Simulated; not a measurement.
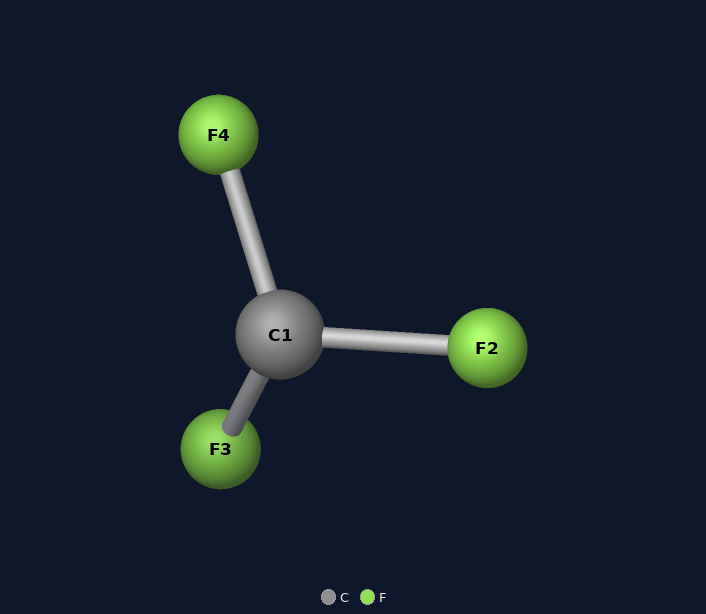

Numbered structure. Charge 0, doublet. The computed structure is the end point of a PBE0-D4/def2-TZVP optimisation.

What are the angles F2–C1–F3?

```
   angle  degrees
F2–C1–F3    111.4
```

The PBE0-D4/def2-TZVP relaxation behind this took 28 s (wall time) on one NVIDIA H100 GPU, with 3 threads (processor not recorded). Shared GPU; development build.
